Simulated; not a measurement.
The structure in question:

```xyz
4
Lattice="2.4663 0.0000 0.0000 -1.2331 2.1358 0.0000 0.0000 0.0000 8.1426" Properties=species:S:1:pos:R:3 pbc="T T T"
C     0.0000    0.0000    2.0357
C     0.0000    0.0000    6.1070
C     0.0000    1.4239    2.0357
C     1.2331    0.7119    6.1070
```

What would you see if this were drawn?

The element is carbon. Its lattice is primitive hexagonal, its space group P6_3/mmc (No. 194). In terms of structure types, this is graphite type. The cell holds four atoms. C is linked to three C in a trigonal planar arrangement at 1.42 Å. The contacts within bonding distance build C layers parallel to (001).

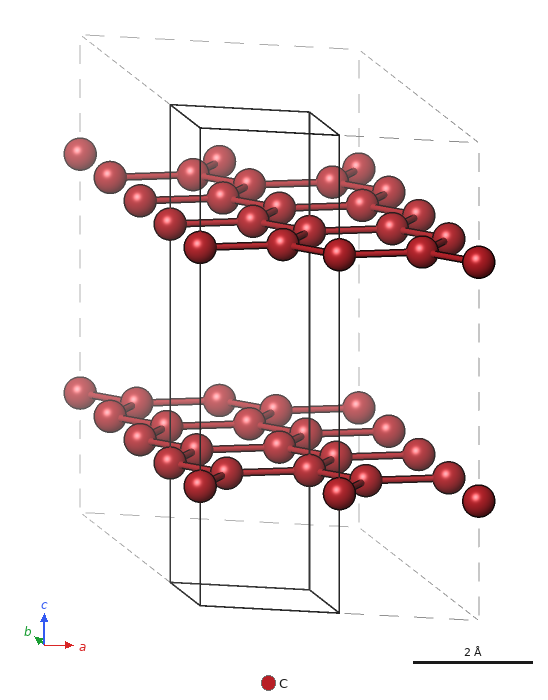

A ball-and-stick picture of a crystal structure, seen slightly off an axis. Solid lines give the conventional unit cell, repeated here 2×4×1 times.

It goes back to a structure type known for this element. Earlier steps of the study may have refined or changed the cell and positions. It went into a calculation with the program.

At this level of theory the cell isn't at rest (stretched, at -5 GPa), so its distances can differ from those at equilibrium, the more so the softer the solid.

Time and hardware: the HSE06 single point behind this (4 atoms in its input) took 12 s of wall time on 4 threads (processor not recorded). The program was a development build.
